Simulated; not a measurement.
System: PmS₂, space group Fm-3m, 3 atoms in the cell, fluorite type.

```
Pm S
1.0
     0.00000    3.34656    3.34656
     3.34656    0.00000    3.34656
     3.34656    3.34656    0.00000
Pm S
1 2
Direct
  0.00000 0.00000 0.00000
  0.25000 0.25000 0.25000
  0.75000 0.75000 0.75000
```

DFT PBE+U, scalar-relativistic, plane waves, PAW, Ueff = 6 eV on Pm f, spin-polarised, 8×8×8 k mesh, Gaussian smearing of 0.05 eV.

How will the Pm f shell be filled?

Counting eigenvalues over 0.6 as filled, Pm has 4 filled f states (f⁴), 4 up and 0 down; the eigenvalues sum to 4.1. The small eigenvalues come from mixing with neighbours' orbitals.

The run may have settled in a state above the lowest, so this need not be the ground state. The structure was built from a prototype or by substitution, so it need not be a known phase. Spin-orbit coupling is left out, which matters for Pm.

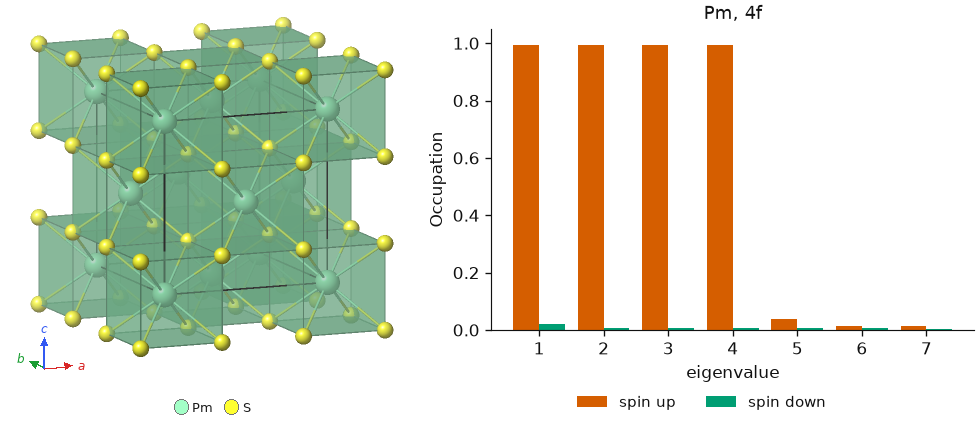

Eigenvalues of the local occupation matrix of the f shell (Löwdin-orthogonalised atomic projectors). The structure is drawn too.

Time and hardware: the PBE+U single point behind this (3 atoms in its input) took 30 s of wall time on 2 threads of Arm Neoverse V2, with a peak memory of 0.84 GiB. The host was shared with other jobs. The program was a development build.
